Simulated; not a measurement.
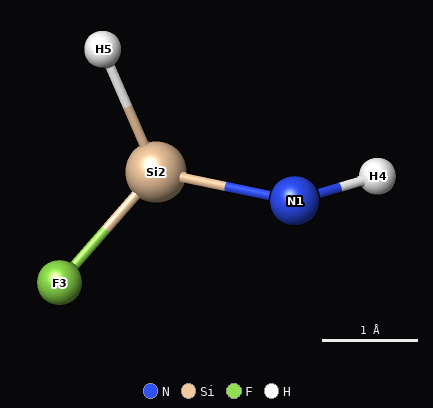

**Figure 1.** The structure as given in the input (ball-and-stick view, seen at a tilt; atoms are numbered from 1 in the order of the input).

# Geometry relaxation of SiNH$_{2}$F

- system: SiNH$_{2}$F
- method: B3LYP/def2-SVP, RKS

Figures and captions count atoms from 1; the log counts them from 0 in places.

**The input**
```yaml
crystal:
  periodic: [false, false, false]
  atoms:
    - {symbol: "N", position_ang: [-0.025400, 1.001700, -0.903700]}
    - {symbol: Si, position_ang: [0.188000, -0.244900, 0.273000]}
    - {symbol: F, position_ang: [1.578700, -0.941400, -0.004700]}
    - {symbol: H, position_ang: [-0.977800, 1.156700, -1.236500]}
    - {symbol: H, position_ang: [0.187200, 0.354100, 1.618300]}
basis:
  gaussian: {orbitals: def2-SVP}
hamiltonian: {xc: {name: B3LYP}}
relax: {}
```

Run on 1 thread of Arm Neoverse V2, 24 GiB of memory available, shared host.

Launch command:
```bash
dft run input.yaml --threads 1 --pin off --max-ram 3480MiB --events-out events.jsonl --progress --plain --runs-dir runs
```

**The program's output**
```
The last accepted step is kept in runs//last_step.txt (removed where the run ends without a failure and the disk answers)
Functional definition: B3LYP
  name "B3LYP"
  parameter a0 = 0.2
  parameter ax = 0.72
  parameter ac = 0.81
  exchange = (1 - a0 - ax)*slater_x + ax*b88_x + a0*exact_x
  correlation = (1 - ac)*vwn_rpa_c + ac*lyp_c
580 factors; integrals over basis functions are off by at most 3.0e-4 eV
mean field evaluation 1: about -12098.2716 eV, gradient 7.2e1 eV
mean field evaluation 2: about -12010.9133 eV, gradient 1.5e2 eV
mean field evaluation 4: about -12109.7832 eV, gradient 2.4e1 eV
mean field evaluation 8: about -12110.7099 eV, gradient 8.2e-2 eV
mean field evaluation 16: about -12110.7109 eV, gradient 5.0e-5 eV
mean field -12110.71087251 eV, -445.0604156301 hartree, gradient 5.0e-5 eV, S^2 0.000000; 0 other end points of the search recorded, 0 dependent functions left out
the calculation of the forces begins
reference -12110.71105978 eV, -445.0604225123 hartree; 16, 16 occupied and 40, 40 virtual orbitals, 580 factors
relax step   1: F+E_penalty+E_count = -12110.71087251 eV  Δ(F+E_penalty+E_count) = +0.000e0 eV  max|allowed force component| = 4.467e0 eV/Å  Δτ_max = 0.0000 Å  (26 SCF iters, accepted)
these checks for a lower state are left out or cut short: starts, cluster_reference, orbital_swaps, neighbouring_geometries, increment
580 factors; integrals over basis functions are off by at most 4.1e-4 eV
mean field -12111.40933921 eV, -445.0860838079 hartree, gradient 7.0e-6 eV, S^2 0.000000; 0 other end points of the search recorded, 0 dependent functions left out
the calculation of the forces begins
reference -12111.40952668 eV, -445.0860906973 hartree; 16, 16 occupied and 40, 40 virtual orbitals, 580 factors
relax step   2: F+E_penalty+E_count = -12111.40933921 eV  Δ(F+E_penalty+E_count) = -6.985e-1 eV  max|allowed force component| = 3.029e0 eV/Å  Δτ_max = 0.1995 Å  (34 SCF iters, accepted)
these checks for a lower state are left out or cut short: starts, cluster_reference, orbital_swaps, neighbouring_geometries, increment
580 factors; integrals over basis functions are off by at most 4.8e-4 eV
mean field -12111.86556734 eV, -445.1028498825 hartree, gradient 2.8e-5 eV, S^2 0.000000; 0 other end points of the search recorded, 0 dependent functions left out
the calculation of the forces begins
reference -12111.86575687 eV, -445.1028568474 hartree; 16, 16 occupied and 40, 40 virtual orbitals, 580 factors
relax step   3: F+E_penalty+E_count = -12111.86556734 eV  Δ(F+E_penalty+E_count) = -4.562e-1 eV  max|allowed force component| = 2.922e0 eV/Å  Δτ_max = 0.2000 Å  (28 SCF iters, accepted)
these checks for a lower state are left out or cut short: starts, cluster_reference, orbital_swaps, neighbouring_geometries, increment
580 factors; integrals over basis functions are off by at most 4.8e-4 eV
mean field evaluation 32: about -12111.9531 eV, gradient 3.6e-1 eV
mean field -12111.95436797 eV, -445.1061132454 hartree, gradient 2.3e-5 eV, S^2 0.000000; 0 other end points of the search recorded, 0 dependent functions left out
the calculation of the forces begins
reference -12111.95455806 eV, -445.1061202312 hartree; 16, 16 occupied and 40, 40 virtual orbitals, 580 factors
relax step   4: F+E_penalty+E_count = -12111.95436797 eV  Δ(F+E_penalty+E_count) = -8.880e-2 eV  max|allowed force component| = 1.543e0 eV/Å  Δτ_max = 0.1647 Å  (28 SCF iters, accepted)
these checks for a lower state are left out or cut short: starts, cluster_reference, orbital_swaps, neighbouring_geometries, increment
580 factors; integrals over basis functions are off by at most 4.7e-4 eV
mean field -12111.94862183 eV, -445.1059020785 hartree, gradient 2.6e-5 eV, S^2 0.000000; 0 other end points of the search recorded, 0 dependent functions left out
the calculation of the forces begins
reference -12111.94881168 eV, -445.1059090555 hartree; 16, 16 occupied and 40, 40 virtual orbitals, 580 factors
relax step   5: F+E_penalty+E_count = -12111.94862183 eV  Δ(F+E_penalty+E_count) = +5.746e-3 eV  max|allowed force component| = 3.858e-1 eV/Å  Δτ_max = 0.1585 Å  (28 SCF iters, rejected (line search))
these checks for a lower state are left out or cut short: starts, cluster_reference, orbital_swaps, neighbouring_geometries, increment
580 factors; integrals over basis functions are off by at most 4.9e-4 eV
mean field -12111.99886278 eV, -445.1077483994 hartree, gradient 4.6e-6 eV, S^2 0.000000; 0 other end points of the search recorded, 0 dependent functions left out
the calculation of the forces begins
reference -12111.99905231 eV, -445.1077553645 hartree; 16, 16 occupied and 40, 40 virtual orbitals, 580 factors
relax step   6: F+E_penalty+E_count = -12111.99886278 eV  Δ(F+E_penalty+E_count) = -4.449e-2 eV  max|allowed force component| = 4.588e-1 eV/Å  Δτ_max = 0.0775 Å  (28 SCF iters, accepted)
these checks for a lower state are left out or cut short: starts, cluster_reference, orbital_swaps, neighbouring_geometries, increment
580 factors; integrals over basis functions are off by at most 4.9e-4 eV
mean field -12112.00218066 eV, -445.1078703294 hartree, gradient 8.8e-6 eV, S^2 0.000000; 0 other end points of the search recorded, 0 dependent functions left out
the calculation of the forces begins
reference -12112.00237024 eV, -445.1078772963 hartree; 16, 16 occupied and 40, 40 virtual orbitals, 580 factors
relax step   7: F+E_penalty+E_count = -12112.00218066 eV  Δ(F+E_penalty+E_count) = -3.318e-3 eV  max|allowed force component| = 2.812e-2 eV/Å  Δτ_max = 0.0157 Å  (24 SCF iters, accepted)
these checks for a lower state are left out or cut short: starts, cluster_reference, orbital_swaps, neighbouring_geometries, increment
580 factors; integrals over basis functions are off by at most 4.8e-4 eV
mean field -12112.00224002 eV, -445.1078725109 hartree, gradient 2.1e-5 eV, S^2 0.000000; 0 other end points of the search recorded, 0 dependent functions left out
the calculation of the forces begins
reference -12112.00242959 eV, -445.1078794772 hartree; 16, 16 occupied and 40, 40 virtual orbitals, 580 factors
relax step   8: F+E_penalty+E_count = -12112.00224002 eV  Δ(F+E_penalty+E_count) = -5.936e-5 eV  max|allowed force component| = 1.501e-2 eV/Å  Δτ_max = 0.0032 Å  (22 SCF iters, accepted)
these checks for a lower state are left out or cut short: starts, cluster_reference, orbital_swaps, neighbouring_geometries, increment
580 factors; integrals over basis functions are off by at most 4.9e-4 eV
mean field evaluation 64: about -12112.0022 eV, gradient 2.4e-5 eV
mean field -12112.00224786 eV, -445.1078727987 hartree, gradient 2.6e-5 eV, S^2 0.000000; 0 other end points of the search recorded, 0 dependent functions left out
the calculation of the forces begins
reference -12112.00243741 eV, -445.1078797646 hartree; 16, 16 occupied and 40, 40 virtual orbitals, 580 factors
relax step   9: F+E_penalty+E_count = -12112.00224786 eV  Δ(F+E_penalty+E_count) = -7.831e-6 eV  max|allowed force component| = 2.011e-2 eV/Å  Δτ_max = 0.0016 Å  (19 SCF iters, accepted)
these checks for a lower state are left out or cut short: starts, cluster_reference, orbital_swaps, neighbouring_geometries, increment
580 factors; integrals over basis functions are off by at most 4.8e-4 eV
mean field -12112.00226493 eV, -445.1078734261 hartree, gradient 4.7e-5 eV, S^2 0.000000; 0 other end points of the search recorded, 0 dependent functions left out
the calculation of the forces begins
reference -12112.00245449 eV, -445.1078803924 hartree; 16, 16 occupied and 40, 40 virtual orbitals, 580 factors
relax step  10: F+E_penalty+E_count = -12112.00226493 eV  Δ(F+E_penalty+E_count) = -1.707e-5 eV  max|allowed force component| = 8.140e-3 eV/Å  Δτ_max = 0.0016 Å  (19 SCF iters, accepted)
```

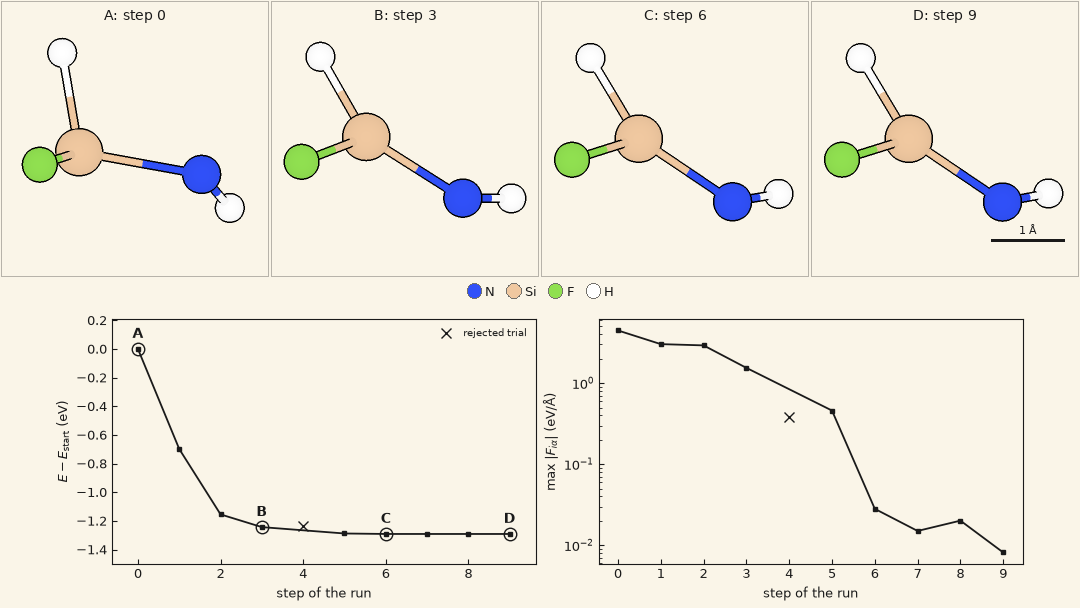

**Figure 2.** Frames of the relaxation (ball-and-stick view, seen at a tilt) above the curves, on which the letters mark them (the first geometry is step 0 here and step 1 in the log).

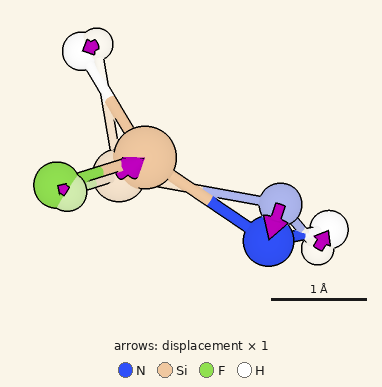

**Figure 3.** Start (faint) and end (solid) with the displacements as pink arrows, at true length (ball-and-stick view, seen at a tilt). The two geometries are laid on each other by the best rigid fit. Over 9 geometry steps the energy falls by 1.291 eV. The largest force component goes from 4.5 to 0.0081 eV/Å. The line search rejected the trial step at point 4 (counted from 0) and went back. N1 moves most after the best rigid fit: 0.41 Å. Largest moves by element: N 0.41 Å, Si 0.38 Å, H 0.24 Å, F 0.13 Å. Among the contacts that change: N1–Si2 1.727 → 1.586 Å, Si2–F3 1.580 → 1.612 Å, Si2–H5 1.473 → 1.480 Å. Among the angles that change: N1–Si2–H5 109.2° → 136.0°, N1–Si2–F3 107.9° → 119.1°, Si2–N1–H4 116.5° → 123.9°. (Atoms are counted from 1 in the order of the input.)

```
580 factors; integrals over basis functions are off by at most 4.8e-4 eV
mean field -12112.00226493 eV, -445.1078734261 hartree, gradient 4.7e-5 eV, S^2 0.000000; 1 other end points of the search recorded, 0 dependent functions left out
the calculation of the forces begins
reference -12112.00245449 eV, -445.1078803924 hartree; 16, 16 occupied and 40, 40 virtual orbitals, 580 factors
Total energy: -12112.00245449 eV, -445.1078803924 hartree
Atom 0 at    -0.196068     0.700655    -1.113110 Å, force    -0.007262     0.006584    -0.000959 eV/Å
Atom 1 at     0.391278     0.065521     0.215948 Å, force     0.001817    -0.001824    -0.000443 eV/Å
Atom 2 at     1.610629    -0.983223     0.111351 Å, force    -0.002306     0.002097    -0.000483 eV/Å
Atom 3 at    -0.962943     1.368322    -1.132661 Å, force     0.008140    -0.007225     0.001013 eV/Å
Atom 4 at     0.107804     0.174926     1.664872 Å, force    -0.000389     0.000367     0.000873 eV/Å
Dipole moment:    -0.246185     0.168556     0.479679 e Å
```

**Trajectory as extended XYZ (Å, eV, eV/Å), 10 frames, from step=1 to step=10**
```
5
Properties=species:S:1:pos:R:3:forces:R:3 step=1 energy=-12110.71087
N    -0.0254    1.0017   -0.9037   -0.5002  -3.1978   1.4633
Si    0.1880   -0.2449    0.2730   -0.2787   4.4670  -2.5877
F     1.5787   -0.9414   -0.0047    1.2559  -1.2795   0.3273
H    -0.9778    1.1567   -1.2365   -0.1614   0.7009   0.0717
H     0.1872    0.3541    1.6183   -0.3156  -0.6906   0.7254
5
Properties=species:S:1:pos:R:3:forces:R:3 step=2 energy=-12111.40934
N    -0.0345    0.9014   -1.0759   -1.5225  -1.8414   1.9196
Si    0.2822   -0.1130    0.2515   -0.0841   3.0295  -2.4575
F     1.6125   -0.9945    0.0419    0.0763  -0.3199   0.4378
H    -1.0416    1.2479   -1.1673    1.6203  -0.2300   0.3264
H     0.1322    0.2843    1.6961   -0.0899  -0.6382  -0.2262
5
Properties=species:S:1:pos:R:3:forces:R:3 step=3 energy=-12111.86557
N    -0.1195    0.7834   -1.1224   -0.7090   0.6263  -1.8900
Si    0.3505    0.0454    0.1503    1.3346  -1.1190   2.9221
F     1.5885   -0.9932    0.1455   -0.0793   0.0494  -0.2496
H    -0.9898    1.2883   -1.0646   -0.3502   0.5149  -0.2498
H     0.1210    0.2022    1.6376   -0.1961  -0.0717  -0.5328
5
Properties=species:S:1:pos:R:3:forces:R:3 step=4 energy=-12111.95437
N    -0.2028    0.7366   -1.0654    0.6774  -0.7951   0.9150
Si    0.4096    0.0483    0.2528   -0.9050   0.9342  -1.5432
F     1.6166   -1.0012    0.0873    0.0759  -0.0303   0.1075
H    -0.9853    1.3655   -1.2100    0.0516   0.0139   0.2300
H     0.1126    0.1770    1.6817    0.1001  -0.1228   0.2908
5
Properties=species:S:1:pos:R:3:forces:R:3 step=5 energy=-12111.94862 accepted=F
N    -0.2908    0.6096   -1.1007    0.1646   0.3065  -0.1483
Si    0.3613    0.0575    0.2268    0.3858  -0.1336   0.1431
F     1.6326   -0.9313    0.0982   -0.1797  -0.0991   0.0659
H    -0.8750    1.4355   -1.1640   -0.3366  -0.1099  -0.0281
H     0.1227    0.1549    1.6860   -0.0341   0.0359  -0.0326
5
Properties=species:S:1:pos:R:3:forces:R:3 step=6 energy=-12111.99886
N    -0.2062    0.6926   -1.1096   -0.0842   0.1598  -0.3009
Si    0.3956    0.0765    0.2112    0.1712  -0.2975   0.4588
F     1.6099   -0.9831    0.1160   -0.0551   0.0727  -0.0396
H    -0.9586    1.3735   -1.1378   -0.0431   0.0206  -0.0224
H     0.1101    0.1667    1.6666    0.0111   0.0444  -0.0959
5
Properties=species:S:1:pos:R:3:forces:R:3 step=7 energy=-12112.00218
N    -0.1949    0.7036   -1.1106    0.0026  -0.0151  -0.0035
Si    0.3897    0.0659    0.2178    0.0281  -0.0172  -0.0079
F     1.6094   -0.9831    0.1103   -0.0149   0.0149   0.0033
H    -0.9641    1.3670   -1.1387   -0.0078   0.0146   0.0063
H     0.1106    0.1729    1.6676   -0.0080   0.0028   0.0019
5
Properties=species:S:1:pos:R:3:forces:R:3 step=8 energy=-12112.00224
N    -0.1960    0.7023   -1.1116    0.0106  -0.0150  -0.0026
Si    0.3906    0.0654    0.2166    0.0129  -0.0059  -0.0025
F     1.6103   -0.9833    0.1114   -0.0094   0.0087  -0.0027
H    -0.9635    1.3679   -1.1357   -0.0090   0.0107   0.0039
H     0.1093    0.1739    1.6658   -0.0051   0.0016   0.0039
5
Properties=species:S:1:pos:R:3:forces:R:3 step=9 energy=-12112.00225
N    -0.1959    0.7018   -1.1124    0.0094  -0.0129   0.0008
Si    0.3908    0.0654    0.2163    0.0197  -0.0129  -0.0031
F     1.6107   -0.9836    0.1112   -0.0201   0.0176   0.0006
H    -0.9633    1.3679   -1.1341   -0.0074   0.0088   0.0022
H     0.1084    0.1747    1.6655   -0.0015  -0.0005  -0.0004
5
Properties=species:S:1:pos:R:3:forces:R:3 step=10 energy=-12112.00226
N    -0.1961    0.7007   -1.1131   -0.0073   0.0066  -0.0010
Si    0.3913    0.0655    0.2159    0.0018  -0.0018  -0.0004
F     1.6106   -0.9832    0.1114   -0.0023   0.0021  -0.0005
H    -0.9629    1.3683   -1.1327    0.0081  -0.0072   0.0010
H     0.1078    0.1749    1.6649   -0.0004   0.0004   0.0009
```

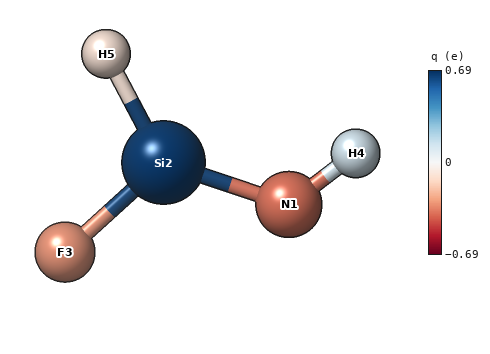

**Figure 4.** Mulliken charges, as the colour of each atom (ball-and-stick view, seen on its broad side; atoms are numbered from 1 in the order of the input). By element: N −0.37, Si +0.65, F −0.32 and H −0.09 to +0.12 e.

**Results in brief**

- outcome: converged
- total energy: −445.107880 hartree
- basis functions: 56
- largest force: 0.011 eV/Å
- SCF solution under orbital rotations: stable
- dipole moment: 2.71 D
- wall time: 16 s
- peak memory: 0.12 GiB
